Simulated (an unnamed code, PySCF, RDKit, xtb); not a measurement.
# Which structure has the formula ZnP2O?

Given the formula ZnP2O and nothing else, which arrangement of the atoms is the most stable in the gas at 1000 K, and what are its properties?

Plan: many cheap relaxations first (GFN2-xTB), then density-functional screening, relaxation at PBE-D3(BJ)/def2-SVP, vibrations and a final energy. The numbers are computed, not measured.

4 further runs of the same task are left out: 4 set aside as unsound or not needed.

### 1 Possible bonding patterns

All bonding patterns within simple valence rules are listed by program: one Lewis structure each, at most two rings and one unusual centre or charged pair. O–O, O–halogen and N–halogen bonds and N–N–N chains are not drawn. That gives 11 candidates.

| label | SMILES | spin |
| --- | --- | --- |
| c001 | o1[p@@]2[p@@]1[Zn]2 | singlet |
| c105 | [O]1[P@@+]2=[P][Zn-]12 | singlet |
| c133 | o1[p@]2[p@]1[Zn]2 | singlet |
| c160 | P#[P@@]1[O][Zn]1 | singlet |
| c161 | o1[p@]2[p@@]1[Zn]2 | singlet |
| c294 | O=[P@]1=[P][Zn]1 | singlet |
| c357 | O=[P@@]1=[P][Zn]1 | singlet |
| c460 | [O]1[P@+]2=[P][Zn-]12 | singlet |
| c470 | [O]1P=[P][Zn]1 | singlet |
| c796 | P#[P@]1[O][Zn]1 | singlet |
| c973 | [O+]1=[P][Zn][P-]1 | singlet |

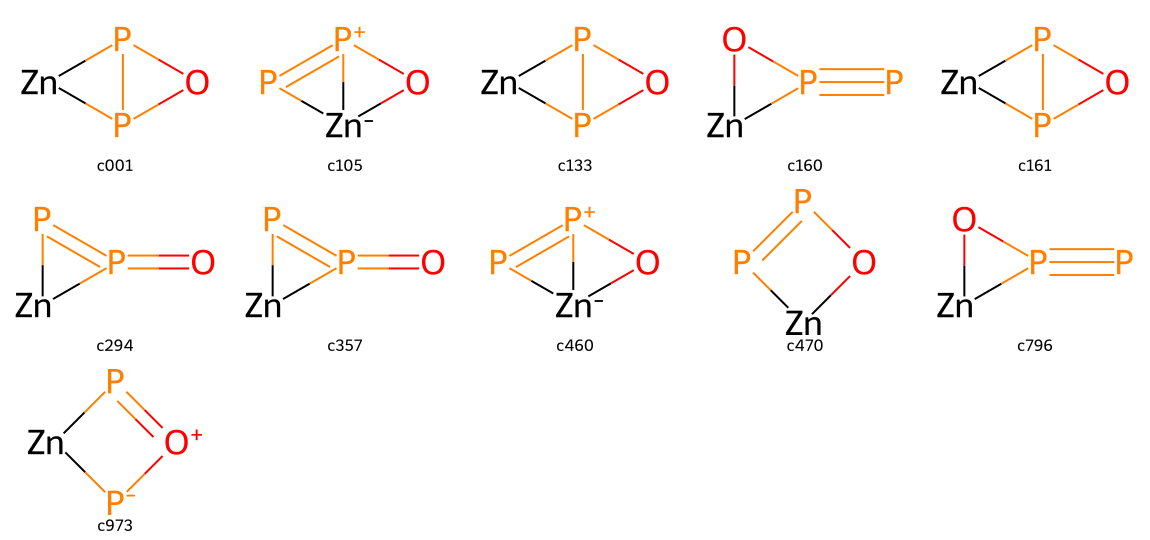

Structural formulas of the candidates.

Candidates are built by distance geometry, with a force field where one applies, in up to four conformers (letters a to d). 10 starts with atoms placed at random are added, to find patterns that the rules miss.

### 2 First filter: tight binding

All 21 starts are relaxed the same way. One of them, c796a (enumerated, embedded by distance geometry and UFF), in full:

start.xyz reads:

```xyz
4
c796a
O     -0.663473     1.136002    -0.053173
P     -3.227448     0.899940    -2.131460
P     -1.514515     1.117433    -1.435447
Zn    -1.361218    -1.252481    -1.805306
```

Command:

```bash
$ xtb start.xyz --gfn 2 --opt
```

What it wrote (excerpt; [...] marks lines left out):

```text
* xtb version 6.7.1
[...]
          :  # basis functions                  28          :
[...]
          :  # electrons                        18          :
[...]
          :  Hamiltonian                  GFN2-xTB          :
[...]
          :  net charge                          0          :
          :  unpaired electrons                  0          :
[...]
   *** convergence criteria satisfied after 22 iterations ***
[...]
   *** GEOMETRY OPTIMIZATION CONVERGED AFTER 15 ITERATIONS ***
[...]
   *** convergence criteria satisfied after 3 iterations ***
[...]
         ::                     SUMMARY                     ::
         :::::::::::::::::::::::::::::::::::::::::::::::::::::
         :: total energy              -9.641877834576 Eh    ::
         :: gradient norm              0.000688446240 Eh/a0 ::
         :: HOMO-LUMO gap              1.577598310940 eV    ::
         ::.................................................::
         :: SCC energy                -9.704630249652 Eh    ::
         :: -> isotropic ES            0.031886351506 Eh    ::
         :: -> anisotropic ES         -0.036415848254 Eh    ::
         :: -> anisotropic XC          0.019731100040 Eh    ::
         :: -> dispersion             -0.004249803108 Eh    ::
         :: repulsion energy           0.062752415076 Eh    ::
         :: add. restraining           0.000000000000 Eh    ::
         :: total charge               0.000000000000 e     ::
         :::::::::::::::::::::::::::::::::::::::::::::::::::::
[...]
         9        2.0000           -0.3626659              -9.8686 (HOMO)
        10                         -0.3046903              -8.2910 (LUMO)
[...]
     #   Z          covCN         q      C6AA      α(0)
     1   8 O        0.810    -0.181    17.772     5.651
     2  15 P        0.981     0.355   169.789    24.217
     3  15 P        2.642    -0.419   182.188    24.365
     4  30 Zn       0.855     0.245   240.768    35.604
[...]
     #   Z sym  total        # sym  WBO       # sym  WBO       # sym  WBO
 ---------------------------------------------------------------------------
     1   8 O    2.510 --     3 P    2.112     2 P    0.265     4 Zn   0.133
     2  15 P    2.778 --     3 P    2.204     4 Zn   0.309     1 O    0.265
     3  15 P    4.856 --     2 P    2.204     1 O    2.112     4 Zn   0.540
     4  30 Zn   0.982 --     3 P    0.540     2 P    0.309     1 O    0.133
 ---------------------------------------------------------------------------
[...]
molecular dipole:
                 x           y           z       tot (Debye)
 q only:       -1.014      -0.695      -1.078
   full:       -0.037      -1.061      -0.538       3.025
molecular quadrupole (traceless):
[...]
          | TOTAL ENERGY               -9.641877834576 Eh   |
          | GRADIENT NORM               0.000688446240 Eh/α |
          | HOMO-LUMO GAP               1.577598310940 eV   |
           -------------------------------------------------
[...]
```

### 3 The minima found

20 of the 21 relaxations converged; 13 ended on a minimum already found. 7 distinct structures remain:

| label | start | SMILES after | spin | energy (kcal/mol) | note |
| --- | --- | --- | --- | --- | --- |
| c470a | drawn and random | [O]1[P][P][Zn]1 ‡ | singlet | 0.0 |  |
| c001a | drawn | [Zn][P]1[O][P]1 ‡ | singlet | 10.9 | bonds changed |
| c357a | drawn | [O][P][P][Zn] ‡ | singlet | 13.2 | bonds changed |
| c179 | random and drawn | [O]1[P]2[Zn][P]12 ‡ | singlet | 18.1 |  |
| c423 | random | [O+]1=[P][Zn][P-]1 | singlet | 23.6 |  |
| c460a | drawn | [O]1[P][P]1.[Zn] ‡ | singlet | 23.7 | loosely bound |
| c796a | drawn | [O][P]([P])[Zn] ‡ | singlet | 28.3 |  |

‡ marks the bonded skeleton alone, with all bonds drawn single: no Lewis structure was assigned that passes a check against the bond lengths.

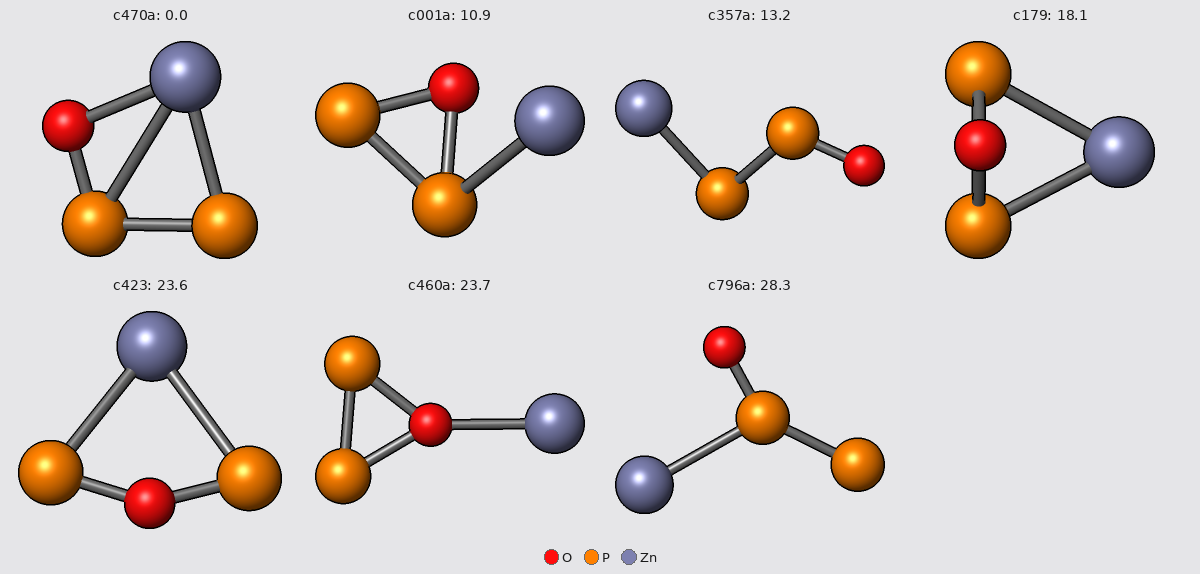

The 7 lowest minima that did not fall apart, with their GFN2-xTB energies in kcal/mol.

### 4 Single points on the low minima

A choice of the minima (the low ones first, few conformers of a pattern, up to a cap) and the lowest that fell apart get a single point at r2SCAN-D4/def2-SVP on the tight-binding geometry, and one at HF/STO-3G for comparison. The lowest singlets are also tried as triplets at the same geometry (label ending in t). The first, c470a:

input.yaml reads:

```yaml
basis:
  gaussian:
    orbitals: def2-SVP
crystal:
  periodic: [false, false, false]
  atoms:
    - {symbol: O, position_ang: [-1.099501, 0.336723, -2.492434]}
    - {symbol: P, position_ang: [-1.466808, 1.632110, -1.787598]}
    - {symbol: P, position_ang: [-2.380515, 0.966954, -0.041382]}
    - {symbol: Zn, position_ang: [-1.833831, -1.012294, -1.090284]}
hamiltonian:
  xc: r2scan
  dispersion: d4
scf:
  lower_state_search: off
```

Command:

```bash
$ dft run input.yaml --threads 1 --pin off --max-ram 2610MiB --events-out events.jsonl --progress --plain --runs-dir runs
```

What it wrote (excerpt; [...] marks lines left out):

```text
Warning: RAYON_NUM_THREADS=1 ignored (pool sized by the plan → 1); use --threads N
Functional definition: r2SCAN
  name "r2SCAN"
[...]
915 factors; their error is unknown
[...]
mean field -69026.74179455 eV, -2536.6859729438 hartree, gradient 5.5e-6 eV, S^2 0.000000; 0 other end points of the search recorded, 0 dependent functions left out
reference -69026.74180731 eV, -2536.6859734125 hartree; 34, 34 occupied and 47, 47 virtual orbitals, 915 factors
Total energy: -69026.77310356 eV, -2536.6871235286 hartree
Checks for a lower state left out: stability, starts, cluster_reference, orbital_swaps, neighbouring_geometries, increment
```

It took 3.9 s on 1 thread of Intel Xeon at 2.50GHz (Skylake/Cascade Lake), shared host.

Relative energies in kcal/mol, each column from its lowest structure that stays in one piece:

| label | SMILES | spin | GFN2-xTB | HF/STO-3G | r2SCAN-D4/def2-SVP |
| --- | --- | --- | --- | --- | --- |
| c470a | [O]1[P][P][Zn]1 ‡ | singlet | 0.0 | 0.3 | 0.0 |
| c796a | [O][P]([P])[Zn] ‡ | singlet | 28.3 | 148.3 | 26.4 |
| c357a | [O][P][P][Zn] ‡ | singlet | 13.2 | 30.8 | 27.0 |
| c470at | [O]1[P][P][Zn]1 ‡ | triplet | – | – | 30.1 |
| c357at | [O][P][P][Zn] ‡ | triplet | – | – | 33.0 |
| c179 | [O]1[P]2[Zn][P]12 ‡ | singlet | 18.1 | 0.0 | 34.2 |
| c001a | [Zn][P]1[O][P]1 ‡ | singlet | 10.9 | 67.1 | 34.6 |
| c460a | [O]1[P][P]1.[Zn] ‡ | singlet | 23.7 | 80.2 | 39.6 |
| c423 | [O+]1=[P][Zn][P-]1 | singlet | 23.6 | 66.9 | 45.6 |
| c796at | [O][P]([P])[Zn] ‡ | triplet | – | – | 47.2 |

‡ marks the bonded skeleton alone, with all bonds drawn single: no Lewis structure was assigned that passes a check against the bond lengths.

### 5 Third filter: density-functional geometries

3 candidates are relaxed at PBE-D3(BJ)/def2-SVP (chosen among the lowest in one piece). The first, c470a:

input.yaml reads:

```yaml
basis:
  gaussian: {orbitals: def2-SVP}
crystal:
  periodic: [false, false, false]
  atoms:
    - {symbol: O, position_ang: [-1.099501, 0.336723, -2.492434]}
    - {symbol: P, position_ang: [-1.466808, 1.632110, -1.787598]}
    - {symbol: P, position_ang: [-2.380515, 0.966954, -0.041382]}
    - {symbol: Zn, position_ang: [-1.833831, -1.012294, -1.090284]}
hamiltonian: {xc: pbe, dispersion: d3bj}
scf: {lower_state_search: "off"}
relax: {f_tol: 0.003}
```

Command:

```bash
$ dft run input.yaml --threads 1 --pin off --max-ram 2610MiB --events-out events.jsonl --progress --plain --runs-dir runs
```

What it wrote (excerpt; [...] marks lines left out):

```text
Warning: RAYON_NUM_THREADS=1 ignored (pool sized by the plan → 1); use --threads N
[...]
Functional definition: PBE
  name "PBE"
[...]
915 factors; their error is unknown
[...]
mean field -69011.61334744 eV, -2536.1300127668 hartree, gradient 7.0e-6 eV, S^2 0.000000; 0 other end points of the search recorded, 0 dependent functions left out
[...]
reference -69011.61338537 eV, -2536.1300141605 hartree; 34, 34 occupied and 47, 47 virtual orbitals, 915 factors
relax step   1: F+E_penalty+E_count = -69011.75291856 eV  Δ(F+E_penalty+E_count) = +0.000e0 eV  max|allowed force component| = 3.071e0 eV/Å  Δτ_max = 0.0000 Å  (18 SCF iters, accepted)
[...]
relax step   6: F+E_penalty+E_count = -69012.15780399 eV  Δ(F+E_penalty+E_count) = -5.895e-5 eV  max|allowed force component| = 1.023e-2 eV/Å  Δτ_max = 0.0016 Å  (15 SCF iters, accepted)
[...]
relax step   7: F+E_penalty+E_count = -69012.15781295 eV  Δ(F+E_penalty+E_count) = -8.954e-6 eV  max|allowed force component| = 4.045e-4 eV/Å  Δτ_max = 0.0010 Å  (14 SCF iters, accepted)
Total energy: -69012.15785092 eV, -2536.1500229008 hartree
Atom 0 at    -1.052129     0.258694    -2.583114 Å, force    -0.000173     0.000192     0.000334 eV/Å
Atom 1 at    -1.496762     1.568413    -1.730477 Å, force    -0.000110    -0.000098     0.000208 eV/Å
Atom 2 at    -2.427560     1.006125     0.048695 Å, force     0.000213     0.000292    -0.000404 eV/Å
Atom 3 at    -1.804203    -0.909739    -1.146802 Å, force     0.000071    -0.000385    -0.000138 eV/Å
Dipole moment:    -0.034443    -0.598946     0.064833 e Å
Checks for a lower state left out: stability, starts, cluster_reference, orbital_swaps, neighbouring_geometries, increment
```

Run time: 21 s. Hardware: 1 thread of Intel Xeon at 2.50GHz (Skylake/Cascade Lake), shared host.

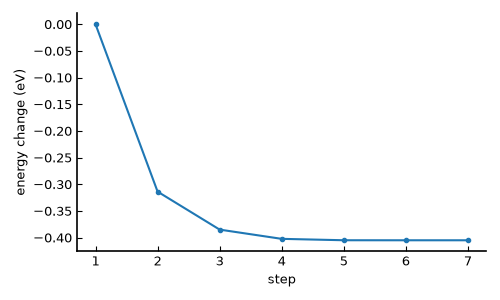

Energy along the run, all evaluated steps.

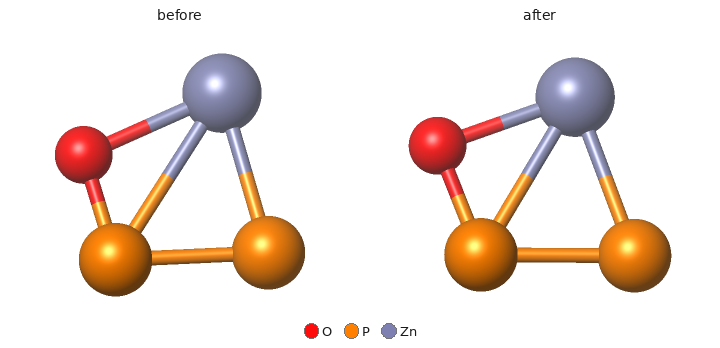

Before and after, at one scale.

After the run. Bond lengths: O1–P2 1.625 Å, P2–P3 2.085 Å, O1–Zn4 1.998 Å, P3–Zn4 2.343 Å. Angles: O1–P2–P3 110.6°, P2–O1–Zn4 89.5°, P2–P3–Zn4 70.5°, O1–Zn4–P3 89.4°.

### 6 After refinement

| label | spin | r2SCAN-D4/def2-SVP (kcal/mol) | PBE-D3(BJ)/def2-SVP, relaxed (kcal/mol) | time | note |
| --- | --- | --- | --- | --- | --- |
| c470a | singlet | 0.0 | 0.0 | 21 s |  |
| c357a | singlet | 27.0 | 26.2 | 41 s | rearranged to O=[P]1=[P][Zn]1 |
| c796a | singlet | 26.4 | 27.2 | 19 s |  |

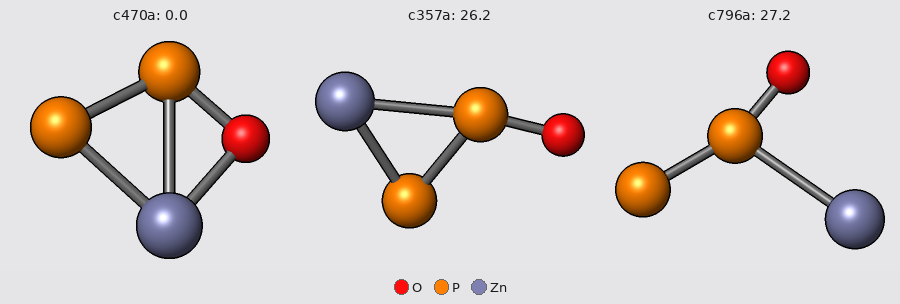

The relaxed structures, with energies at PBE-D3(BJ)/def2-SVP in kcal/mol.

### 7 Harmonic analysis of the finalists

The lowest few in one piece go on as finalists. Harmonic vibrations at PBE-D3(BJ)/def2-SVP test each finalist and give the zero-point energy and the thermal terms. The first, c470a:

input.yaml reads:

```yaml
crystal:
  periodic: [false, false, false]
  atoms:
    - {symbol: O, position_ang: [-1.052129, 0.258694, -2.583114]}
    - {symbol: P, position_ang: [-1.496762, 1.568413, -1.730477]}
    - {symbol: P, position_ang: [-2.427560, 1.006125, 0.048695]}
    - {symbol: Zn, position_ang: [-1.804203, -0.909739, -1.146802]}
basis:
  gaussian:
    orbitals: def2-SVP
hamiltonian:
  xc: pbe
  dispersion: d3bj
scf:
  lower_state_search: "off"
phonons: {}
```

Command:

```bash
$ dft run input.yaml --threads 1 --pin off --max-ram 2610MiB --events-out events.jsonl --progress --plain --runs-dir runs
```

What it wrote (excerpt; [...] marks lines left out):

```text
Warning: RAYON_NUM_THREADS=1 ignored (pool sized by the plan → 1); use --threads N
Functional definition: PBE
  name "PBE"
[...]
915 factors; their error is unknown
[...]
mean field -69012.01952036 eV, -2536.1449393464 hartree, gradient 3.2e-6 eV, S^2 0.000000; 0 other end points of the search recorded, 0 dependent functions left out
[...]
reference -69012.01955836 eV, -2536.1449407429 hartree; 34, 34 occupied and 47, 47 virtual orbitals, 915 factors
[...]
915 factors; their error is unknown
mean field -69012.01946871 eV, -2536.1449374483 hartree, gradient 2.6e-6 eV, S^2 0.000000; 0 other end points of the search recorded, 0 dependent functions left out
[...]
reference -69012.01950672 eV, -2536.1449388450 hartree; 34, 34 occupied and 47, 47 virtual orbitals, 915 factors
[...]
915 factors; their error is unknown
[...]
915 factors; their error is unknown
mean field -69012.01951050 eV, -2536.1449389840 hartree, gradient 2.9e-6 eV, S^2 0.000000; 0 other end points of the search recorded, 0 dependent functions left out
[...]
reference -69012.01954850 eV, -2536.1449403804 hartree; 34, 34 occupied and 47, 47 virtual orbitals, 915 factors
Total energy: -69012.15785607 eV, -2536.1500230899 hartree
Atom 0 at    -1.052129     0.258694    -2.583114 Å, force    -0.000176     0.000219     0.000338 eV/Å
Atom 1 at    -1.496762     1.568413    -1.730477 Å, force    -0.000107    -0.000149     0.000205 eV/Å
Atom 2 at    -2.427560     1.006125     0.048695 Å, force     0.000190     0.000365    -0.000362 eV/Å
Atom 3 at    -1.804203    -0.909739    -1.146802 Å, force     0.000094    -0.000435    -0.000180 eV/Å
Dipole moment:    -0.034443    -0.598945     0.064832 e Å
Vibrations: 210.04 241.46 304.52 446.41 535.42 852.17 cm⁻¹, zero-point energy 0.160561 eV
Checks for a lower state left out: stability, starts, cluster_reference, orbital_swaps, neighbouring_geometries, increment
```

Run time: 45 s. Hardware: 1 thread of Intel Xeon at 2.50GHz (Skylake/Cascade Lake), shared host.

### 8 Zero-point energy and free-energy terms

At 1000 K and 1 atm, ideal gas, rigid rotor and harmonic oscillator:

| label | SMILES | spin | point group | lowest mode (cm⁻¹) | zero-point (kcal/mol) | G − E (kcal/mol) |
| --- | --- | --- | --- | --- | --- | --- |
| c470a | [O]1[P][P][Zn]1 ‡ | singlet | Cs | 210 | 3.7 | -76.2 |
| c357a | O=[P]1=[P][Zn]1 | singlet | Cs | 87 | 3.5 | -80.0 |
| c796a | [O][P]([P])[Zn] ‡ | singlet | Cs | 70 | 3.5 | -82.2 |

‡ marks the bonded skeleton alone, with all bonds drawn single: no Lewis structure was assigned that passes a check against the bond lengths.

### 9 Energies at the top level

Each finalist gets a single point at CCSD(T)/def2-TZVP.

c470a, CCSD(T)/def2-TZVP:

input.yaml, as its differences from that of step 7:

```diff
@@ -9,8 +9,5 @@
   gaussian:
-    orbitals: def2-SVP
-hamiltonian:
-  xc: pbe
-  dispersion: d3bj
-scf:
-  lower_state_search: "off"
-phonons: {}
+    orbitals: def2-TZVP
+correlation:
+  method: ccsd_t
+  frozen_orbitals: {P: 5, O: 1, Zn: 5}
```

Command:

```bash
$ dft run input.yaml --threads 1 --pin off --max-ram 2610MiB --events-out events.jsonl --progress --plain --runs-dir runs
```

What it wrote (excerpt; [...] marks lines left out):

```text
Warning: RAYON_NUM_THREADS=1 ignored (pool sized by the plan → 1); use --threads N
Functional definition: HF
  name "HF"
[...]
1044 factors; integrals over basis functions are off by at most 1.2e-3 eV
[...]
mean field -68958.65148009 eV, -2534.1837000404 hartree, gradient 6.3e-6 eV, S^2 0.000000; 0 other end points of the search recorded, 0 dependent functions left out; unrestricted orbitals would lower it
16 core orbitals not correlated, not the lowest: weight in the atoms' cores, before any rotation towards them, 1.000 or more for the frozen orbitals, at most 0.000 for the correlated occupied ones
reference -68958.65148009 eV, -2534.1837000404 hartree; 18, 18 occupied and 119, 119 virtual orbitals, 1044 factors
second order -32.34768249 eV of doubles, -0.00000000 eV of singles
cycle   1  -28.74269275 eV  change     3.6e0 eV  update   2.0e-1
[...]
cycle  16  -30.43005433 eV  change   -4.4e-6 eV  update   2.7e-6
perturbative correction -1.33359577 eV, -0.0490087406 hartree
Total energy: -68990.41513018 eV, -2535.3509926513 hartree
```

Run time: 83 s. Hardware: 1 thread of Intel Xeon at 2.50GHz (Skylake/Cascade Lake), shared host; peak memory 0.83 GiB.

### 10 c357a at CCSD(T)/def2-TZVP

input.yaml reads:

```yaml
crystal:
  periodic: [false, false, false]
  atoms:
    - {symbol: O, position_ang: [-3.337705, 0.581547, -2.576197]}
    - {symbol: P, position_ang: [-2.244678, 0.917563, -1.561507]}
    - {symbol: P, position_ang: [-0.896357, -0.724868, -1.276537]}
    - {symbol: Zn, position_ang: [-0.372350, 1.095457, -0.010273]}
basis:
  gaussian:
    orbitals: def2-TZVP
correlation:
  method: ccsd_t
  frozen_orbitals: {P: 5, O: 1, Zn: 5}
```

Command:

```bash
$ dft run input.yaml --threads 1 --pin off --max-ram 2610MiB --events-out events.jsonl --progress --plain --runs-dir runs
```

What it wrote (excerpt; [...] marks lines left out):

```text
Warning: RAYON_NUM_THREADS=1 ignored (pool sized by the plan → 1); use --threads N
Functional definition: HF
  name "HF"
[...]
1049 factors; integrals over basis functions are off by at most 1.1e-3 eV
[...]
mean field -68957.29175876 eV, -2534.1337312033 hartree, gradient 6.2e-6 eV, S^2 0.000000; 4 other end points of the search recorded, 0 dependent functions left out; unrestricted orbitals would lower it
determinant -68957.29175876 eV, -2534.1337312033 hartree, with singles and doubles -68987.95362458 eV, -2535.2605339888 hartree
determinant -68951.02303309 eV, -2533.9033597840 hartree, with singles and doubles -68981.96496324 eV, -2535.0404547440 hartree
16 core orbitals not correlated, not the lowest: weight in the atoms' cores, before any rotation towards them, 1.000 or more for the frozen orbitals, at most 0.000 for the correlated occupied ones
reference -68957.29175876 eV, -2534.1337312033 hartree; 18, 18 occupied and 119, 119 virtual orbitals, 1049 factors
second order -32.68253803 eV of doubles, -0.00000000 eV of singles
cycle   1  -30.55461043 eV  change    -1.0e0 eV  update   3.1e-2
[...]
cycle  13  -30.60309972 eV  change   -1.2e-5 eV  update   2.0e-5
perturbative correction -1.41992030 eV, -0.0521811085 hartree
Total energy: -68989.31477878 eV, -2535.3105554829 hartree
```

Run time: 2 min. Hardware: 1 thread of Intel Xeon at 2.50GHz (Skylake/Cascade Lake), shared host; peak memory 0.84 GiB.

For c470a, c357a, c796a the log finds that unrestricted Hartree-Fock orbitals lie lower, a sign to watch the closed-shell reference there.

(Continued in part 2 of 2.)
